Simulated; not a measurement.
Geometry relaxation of CH5ClFNSi2 (part 1 of 2)

- system: CH5ClFNSi2, SMILES FC(=N[SiH3])[SiH2]Cl
- method: RKS B3LYP-D4/def2-SVP

Figures and captions count atoms from 1; the log counts them from 0 in places.

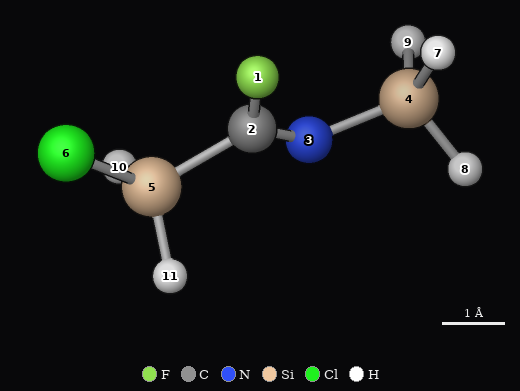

Fig. 1: The starting structure (ball-and-stick view, seen at a tilt; atoms are numbered from 1 in the order of the input).

## The input
```yaml
crystal:
  periodic: [false, false, false]
  atoms:
    - { symbol: F, position_ang: [-1.056892, 1.430403, 0.217211] }
    - { symbol: C, position_ang: [-0.140925, 0.517606, -0.231522] }
    - { symbol: "N", position_ang: [0.093231, -0.578354, 0.337116] }
    - { symbol: Si, position_ang: [-0.561638, -1.33697, 1.796307] }
    - { symbol: Si, position_ang: [0.815917, 0.95579, -1.827427] }
    - { symbol: Cl, position_ang: [0.315551, 2.852243, -2.512509] }
    - { symbol: H, position_ang: [-1.798743, -0.680895, 2.349341] }
    - { symbol: H, position_ang: [-0.867587, -2.762552, 1.441987] }
    - { symbol: H, position_ang: [0.53304, -1.301504, 2.824553] }
    - { symbol: H, position_ang: [2.27823, 0.908503, -1.507634] }
    - { symbol: H, position_ang: [0.455317, -0.061371, -2.866823] }
basis:
  gaussian: { orbitals: def2-SVP }
hamiltonian:
  xc: { name: B3LYP }
  dispersion: d4
output:
  forces: true
relax:
  f_tol: 0.003
  max_steps: 120
```

Hardware: 1 thread of Intel Xeon @ 2.50GHz (Skylake/Cascade Lake), 32 GiB of memory available, shared host.

Command:
```bash
dft run input.yaml --threads 1 --pin off --max-ram 2560MiB --backend cpu --events-out ev --progress --plain --runs-dir out
```

## The program's output
```
The last accepted step is kept in [file] (removed where the run ends without a failure and the disk answers)
Engine: dft, x86_64-unknown-linux-gnu
Functional definition: B3LYP
  parameter a0 = 0.2
  parameter ax = 0.72
  parameter ac = 0.81
  exchange = (1 - a0 - ax)*slater_x + ax*b88_x + a0*exact_x
  correlation = (1 - ac)*vwn_rpa_c + ac*lyp_c
1264 factors; integrals over basis functions are off by at most 2.1e-4 eV
mean field evaluation 1: about -33587.8977 eV, gradient 4.9e1 eV
mean field evaluation 2: about -33573.9875 eV, gradient 8.9e1 eV
mean field evaluation 4: about -33592.7202 eV, gradient 5.9e0 eV
mean field evaluation 8: about -33592.7961 eV, gradient 6.4e-1 eV
mean field evaluation 16: about -33592.7970 eV, gradient 9.0e-5 eV
mean field -33592.79698748 eV, -1234.5125192741 hartree, gradient 1.7e-5 eV, S^2 0.000000; 0 other end points of the search recorded, 0 dependent functions left out
the calculation of the forces begins
reference -33592.79728709 eV, -1234.5125302847 hartree; 36, 36 occupied and 85, 85 virtual orbitals, 1264 factors
relax step   1: F+E_penalty+E_count = -33593.25756039 eV  Δ(F+E_penalty+E_count) = +0.000e0 eV  max|allowed force component| = 6.692e-1 eV/Å  Δτ_max = 0.0000 Å  (28 SCF iters, accepted)
these checks for a lower state are left out or cut short: starts, cluster_reference, orbital_swaps, neighbouring_geometries, increment
1264 factors; integrals over basis functions are off by at most 2.1e-4 eV
mean field -33592.81130387 eV, -1234.5130453920 hartree, gradient 1.3e-5 eV, S^2 0.000000; 0 other end points of the search recorded, 0 dependent functions left out
[... from here on the field's lines of each further geometry are left out, up to the last ...]
relax step   2: F+E_penalty+E_count = -33593.27353792 eV  Δ(F+E_penalty+E_count) = -1.598e-2 eV  max|allowed force component| = 1.041e-1 eV/Å  Δτ_max = 0.0196 Å  (31 SCF iters, accepted)
relax step   3: F+E_penalty+E_count = -33593.27467310 eV  Δ(F+E_penalty+E_count) = -1.135e-3 eV  max|allowed force component| = 5.804e-2 eV/Å  Δτ_max = 0.0062 Å  (26 SCF iters, accepted)
relax step   4: F+E_penalty+E_count = -33593.27478023 eV  Δ(F+E_penalty+E_count) = -1.071e-4 eV  max|allowed force component| = 2.319e-2 eV/Å  Δτ_max = 0.0032 Å  (24 SCF iters, accepted)
relax step   5: F+E_penalty+E_count = -33593.27485071 eV  Δ(F+E_penalty+E_count) = -7.048e-5 eV  max|allowed force component| = 1.798e-2 eV/Å  Δτ_max = 0.0038 Å  (26 SCF iters, accepted)
relax step   6: F+E_penalty+E_count = -33593.27487255 eV  Δ(F+E_penalty+E_count) = -2.183e-5 eV  max|allowed force component| = 3.774e-2 eV/Å  Δτ_max = 0.0049 Å  (25 SCF iters, accepted)
relax step   7: F+E_penalty+E_count = -33593.27493049 eV  Δ(F+E_penalty+E_count) = -5.795e-5 eV  max|allowed force component| = 1.904e-2 eV/Å  Δτ_max = 0.0058 Å  (26 SCF iters, accepted)
relax step   8: F+E_penalty+E_count = -33593.27503991 eV  Δ(F+E_penalty+E_count) = -1.094e-4 eV  max|allowed force component| = 8.276e-3 eV/Å  Δτ_max = 0.0145 Å  (30 SCF iters, accepted)
relax step   9: F+E_penalty+E_count = -33593.27516951 eV  Δ(F+E_penalty+E_count) = -1.296e-4 eV  max|allowed force component| = 5.263e-2 eV/Å  Δτ_max = 0.0467 Å  (30 SCF iters, accepted)
relax step  10: F+E_penalty+E_count = -33593.27523648 eV  Δ(F+E_penalty+E_count) = -6.698e-5 eV  max|allowed force component| = 3.512e-2 eV/Å  Δτ_max = 0.0050 Å  (24 SCF iters, accepted)
relax step  11: F+E_penalty+E_count = -33593.27532562 eV  Δ(F+E_penalty+E_count) = -8.914e-5 eV  max|allowed force component| = 2.641e-2 eV/Å  Δτ_max = 0.0135 Å  (25 SCF iters, accepted)
relax step  12: F+E_penalty+E_count = -33593.27539942 eV  Δ(F+E_penalty+E_count) = -7.380e-5 eV  max|allowed force component| = 1.746e-2 eV/Å  Δτ_max = 0.0282 Å  (30 SCF iters, accepted)
relax step  13: F+E_penalty+E_count = -33593.27543288 eV  Δ(F+E_penalty+E_count) = -3.346e-5 eV  max|allowed force component| = 1.303e-2 eV/Å  Δτ_max = 0.0244 Å  (30 SCF iters, accepted)
relax step  14: F+E_penalty+E_count = -33593.27546052 eV  Δ(F+E_penalty+E_count) = -2.765e-5 eV  max|allowed force component| = 9.362e-3 eV/Å  Δτ_max = 0.0054 Å  (25 SCF iters, accepted)
relax step  15: F+E_penalty+E_count = -33593.27549321 eV  Δ(F+E_penalty+E_count) = -3.269e-5 eV  max|allowed force component| = 8.260e-3 eV/Å  Δτ_max = 0.0088 Å  (25 SCF iters, accepted)
relax step  16: F+E_penalty+E_count = -33593.27551217 eV  Δ(F+E_penalty+E_count) = -1.895e-5 eV  max|allowed force component| = 7.183e-3 eV/Å  Δτ_max = 0.0132 Å  (24 SCF iters, accepted)
relax step  17: F+E_penalty+E_count = -33593.27553581 eV  Δ(F+E_penalty+E_count) = -2.365e-5 eV  max|allowed force component| = 5.055e-3 eV/Å  Δτ_max = 0.0238 Å  (30 SCF iters, accepted)
relax step  18: F+E_penalty+E_count = -33593.27555052 eV  Δ(F+E_penalty+E_count) = -1.471e-5 eV  max|allowed force component| = 7.044e-3 eV/Å  Δτ_max = 0.0172 Å  (24 SCF iters, accepted)
relax step  19: F+E_penalty+E_count = -33593.27557281 eV  Δ(F+E_penalty+E_count) = -2.229e-5 eV  max|allowed force component| = 8.050e-3 eV/Å  Δτ_max = 0.0115 Å  (25 SCF iters, accepted)
relax step  20: F+E_penalty+E_count = -33593.27560847 eV  Δ(F+E_penalty+E_count) = -3.566e-5 eV  max|allowed force component| = 9.893e-3 eV/Å  Δτ_max = 0.0155 Å  (32 SCF iters, accepted)
relax step  21: F+E_penalty+E_count = -33593.27562515 eV  Δ(F+E_penalty+E_count) = -1.668e-5 eV  max|allowed force component| = 1.250e-2 eV/Å  Δτ_max = 0.0131 Å  (31 SCF iters, accepted)
relax step  22: F+E_penalty+E_count = -33593.27563806 eV  Δ(F+E_penalty+E_count) = -1.290e-5 eV  max|allowed force component| = 1.059e-2 eV/Å  Δτ_max = 0.0094 Å  (24 SCF iters, accepted)
relax step  23: F+E_penalty+E_count = -33593.27564538 eV  Δ(F+E_penalty+E_count) = -7.328e-6 eV  max|allowed force component| = 5.341e-3 eV/Å  Δτ_max = 0.0085 Å  (24 SCF iters, accepted)
the calculation of the forces begins
reference -33592.81363494 eV, -1234.5131310570 hartree; 36, 36 occupied and 85, 85 virtual orbitals, 1264 factors
relax step  24: F+E_penalty+E_count = -33593.27564771 eV  Δ(F+E_penalty+E_count) = -2.322e-6 eV  max|allowed force component| = 1.453e-3 eV/Å  Δτ_max = 0.0029 Å  (21 SCF iters, accepted)
```

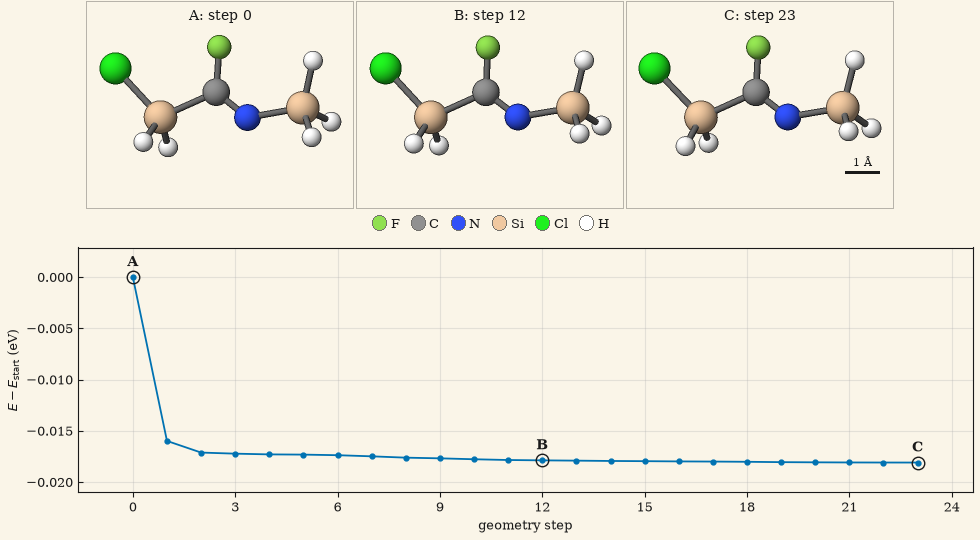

Fig. 2: Frames of the relaxation (ball-and-stick view, seen at a tilt) above the curves, on which the letters mark them (the first geometry is step 0 here and step 1 in the log).

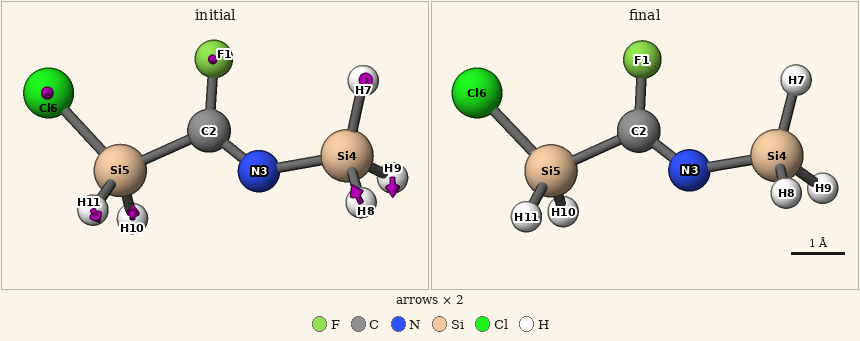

Fig. 3: Before (left) and after (right) the relaxation, at one scale (ball-and-stick view, seen at a tilt). The pink arrows give the displacements, magnified 2 times. The largest moves after the best rigid fit, 0.23 Å, are those of H8 and H9. Largest moves by element: H 0.23 Å, Cl 0.16 Å, F 0.09 Å, N 0.03 Å, Si 0.03 Å, C 0.02 Å. Among the contacts that change: Si5–H10 1.498 → 1.483 Å, Si4–H7 1.506 → 1.491 Å, Si4–H8 1.500 → 1.488 Å, C2–N3 1.257 → 1.247 Å. After 23 geometry steps the energy has fallen by 0.018 eV. Largest force component: 0.67 eV/Å at the start, 0.0015 eV/Å at the end. (Atoms are counted from 1 in the order of the input.)

```
1264 factors; integrals over basis functions are off by at most 2.2e-4 eV
mean field -33592.81333476 eV, -1234.5131200259 hartree, gradient 8.7e-5 eV, S^2 0.000000; 1 other end points of the search recorded, 0 dependent functions left out
the calculation of the forces begins
reference -33592.81363494 eV, -1234.5131310570 hartree; 36, 36 occupied and 85, 85 virtual orbitals, 1264 factors
Total energy: -33593.27594788 eV, -1234.5301207443 hartree
Atom 0 at    -1.110097     1.383379     0.161341 Å, force     0.000587    -0.000657    -0.000849 eV/Å
Atom 1 at    -0.152047     0.506130    -0.242633 Å, force     0.000390     0.001352     0.000759 eV/Å
Atom 2 at     0.100653    -0.556799     0.357518 Å, force    -0.000395    -0.000501    -0.000376 eV/Å
Atom 3 at    -0.554576    -1.328694     1.798529 Å, force     0.000918    -0.000111    -0.001021 eV/Å
Atom 4 at     0.833999     0.958549    -1.809973 Å, force    -0.001330    -0.000312    -0.000278 eV/Å
Atom 5 at     0.199427     2.771664    -2.587748 Å, force     0.000057     0.000243     0.000435 eV/Å
Atom 6 at    -1.648151    -0.566980     2.467832 Å, force    -0.001453     0.001180     0.000861 eV/Å
Atom 7 at    -1.061165    -2.661432     1.373909 Å, force    -0.000552    -0.001190    -0.000501 eV/Å
Atom 8 at     0.582470    -1.503552     2.741729 Å, force     0.001113     0.000156     0.000810 eV/Å
Atom 9 at     2.264588     1.055197    -1.430846 Å, force     0.000610     0.000317     0.000340 eV/Å
Atom 10 at     0.610399    -0.114563    -2.809059 Å, force     0.000056    -0.000479    -0.000180 eV/Å
Dipole moment:     0.109352    -0.211872     0.048720 e Å
```

## Trajectory as extended XYZ (Å, eV, eV/Å), 20 of the 24 frames kept, from step=1 to step=24
```
11
Properties=species:S:1:pos:R:3:forces:R:3 step=1 energy=-33593.25756
F    -1.0569    1.4304    0.2172    0.2318  -0.2980  -0.0617
C    -0.1409    0.5176   -0.2315    0.0411  -0.4113   0.2628
N     0.0932   -0.5784    0.3371   -0.2905   0.6692  -0.1603
Si   -0.5616   -1.3370    1.7963   -0.0005  -0.0699   0.0860
Si    0.8159    0.9558   -1.8274    0.1310  -0.1300  -0.0779
Cl    0.3156    2.8522   -2.5125    0.0159  -0.1007   0.0480
H    -1.7987   -0.6809    2.3493    0.2099  -0.0940  -0.1099
H    -0.8676   -2.7626    1.4420    0.0446   0.2364   0.0490
H     0.5330   -1.3015    2.8246   -0.1786  -0.0008  -0.1687
H     2.2782    0.9085   -1.5076   -0.2617   0.0144  -0.0522
H     0.4553   -0.0614   -2.8668    0.0569   0.1846   0.1849
11
Properties=species:S:1:pos:R:3:forces:R:3 step=2 energy=-33593.27354
F    -1.0529    1.4169    0.2192    0.0823  -0.1041  -0.0262
C    -0.1390    0.5107   -0.2316    0.0070  -0.0117   0.0056
N     0.0929   -0.5765    0.3356   -0.0984   0.0918   0.0628
Si   -0.5595   -1.3326    1.7930    0.0223  -0.0087  -0.0286
Si    0.8166    0.9498   -1.8234    0.0169  -0.0462   0.0021
Cl    0.3108    2.8421   -2.4989   -0.0037   0.0086  -0.0010
H    -1.7866   -0.6745    2.3353    0.0489  -0.0196  -0.0230
H    -0.8673   -2.7464    1.4382    0.0084   0.0521   0.0189
H     0.5273   -1.2961    2.8138   -0.0432  -0.0029  -0.0371
H     2.2674    0.9065   -1.5044   -0.0605   0.0002  -0.0149
H     0.4559   -0.0569   -2.8563    0.0200   0.0406   0.0414
11
Properties=species:S:1:pos:R:3:forces:R:3 step=3 energy=-33593.27467
F    -1.0510    1.4113    0.2174    0.0152  -0.0139  -0.0036
C    -0.1360    0.5091   -0.2312   -0.0072   0.0159  -0.0306
N     0.0937   -0.5759    0.3380   -0.0291  -0.0143   0.0580
Si   -0.5595   -1.3323    1.7920    0.0244   0.0125  -0.0332
Si    0.8157    0.9495   -1.8229    0.0034   0.0013   0.0079
Cl    0.3082    2.8425   -2.4968   -0.0035  -0.0011   0.0020
H    -1.7822   -0.6721    2.3320   -0.0058   0.0029   0.0016
H    -0.8691   -2.7431    1.4402   -0.0035  -0.0040  -0.0021
H     0.5237   -1.2973    2.8118    0.0041  -0.0025   0.0052
H     2.2633    0.9063   -1.5061    0.0072   0.0040  -0.0002
H     0.4586   -0.0552   -2.8539   -0.0050  -0.0008  -0.0051
11
Properties=species:S:1:pos:R:3:forces:R:3 step=5 energy=-33593.27485
F    -1.0513    1.4099    0.2120   -0.0079   0.0094   0.0013
C    -0.1362    0.5075   -0.2331    0.0116  -0.0180  -0.0048
N     0.0925   -0.5756    0.3407   -0.0021   0.0109   0.0018
Si   -0.5590   -1.3316    1.7928   -0.0009  -0.0050   0.0025
Si    0.8174    0.9484   -1.8231   -0.0032   0.0087  -0.0024
Cl    0.3050    2.8417   -2.4927    0.0000  -0.0001  -0.0006
H    -1.7808   -0.6701    2.3344   -0.0012   0.0008   0.0035
H    -0.8721   -2.7416    1.4401   -0.0014  -0.0017  -0.0010
H     0.5247   -1.3003    2.8126    0.0014  -0.0012   0.0006
H     2.2654    0.9087   -1.5067    0.0016  -0.0016  -0.0002
H     0.4600   -0.0541   -2.8564    0.0021  -0.0023  -0.0008
11
Properties=species:S:1:pos:R:3:forces:R:3 step=6 energy=-33593.27487
F    -1.0536    1.4115    0.2080   -0.0160   0.0037   0.0143
C    -0.1376    0.5081   -0.2328    0.0201   0.0158  -0.0377
N     0.0916   -0.5734    0.3427   -0.0029  -0.0110   0.0171
Si   -0.5586   -1.3319    1.7936   -0.0001  -0.0049   0.0024
Si    0.8173    0.9487   -1.8227   -0.0020   0.0054  -0.0025
Cl    0.3063    2.8412   -2.4957   -0.0011  -0.0019   0.0021
H    -1.7792   -0.6713    2.3386   -0.0036   0.0031   0.0043
H    -0.8733   -2.7407    1.4376   -0.0014  -0.0034  -0.0006
H     0.5265   -1.3037    2.8119    0.0021  -0.0018   0.0018
H     2.2651    0.9092   -1.5051    0.0025  -0.0019   0.0002
H     0.4609   -0.0548   -2.8553    0.0022  -0.0031  -0.0014
```

The run behind this (11 atoms in its input) took 3.1 min of wall time on one thread of Intel Xeon Platinum 8259CL (Skylake/Cascade Lake). The machine was shared, so the time is rough. The program was a development build.
